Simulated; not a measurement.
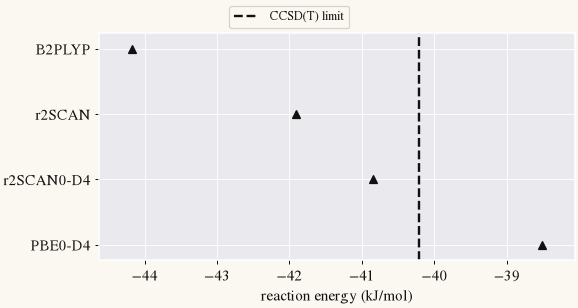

Electronic reaction energy of Al₂NH₅ ([AlH2][NH][AlH2]) + C₂H₆O (CCO) → C₂H₇AlO (CC[O][AlH2]) + AlNH₄ ([NH2][AlH2]) (SMILES in brackets) at several levels (functionals in def2-TZVPP unless a basis is named), isolated molecules at PBE0-D4 triple-zeta geometries, minima by their frequencies, no zero-point or thermal terms. The line is frozen-core CCSD(T) at the basis limit (MP2 extrapolated from triple and quadruple zeta, plus CCSD(T) less MP2 in a smaller set). B2PLYP holds a correlation term that converges slowly with the basis, so part of the distance to the limit is basis error. No dispersion term is added to B2PLYP and r2SCAN.

### Which level comes closest to the line (CCSD(T) limit), and which misses most?

Closest r2SCAN0-D4 (−40.8 kJ/mol), against −40.2 kJ/mol; farthest B2PLYP (−44.2 kJ/mol).

### What do zero-point energy and temperature add?

Zero-point change −1.1 kJ/mol; at 298.15 K and 1 bar the CCSD(T) limit plus thermal terms gives an enthalpy of reaction of −40.7 and a free energy of −42.1 kJ/mol (harmonic PBE0-D4 modes, ideal gas).

Note: one conformer of each flexible molecule.
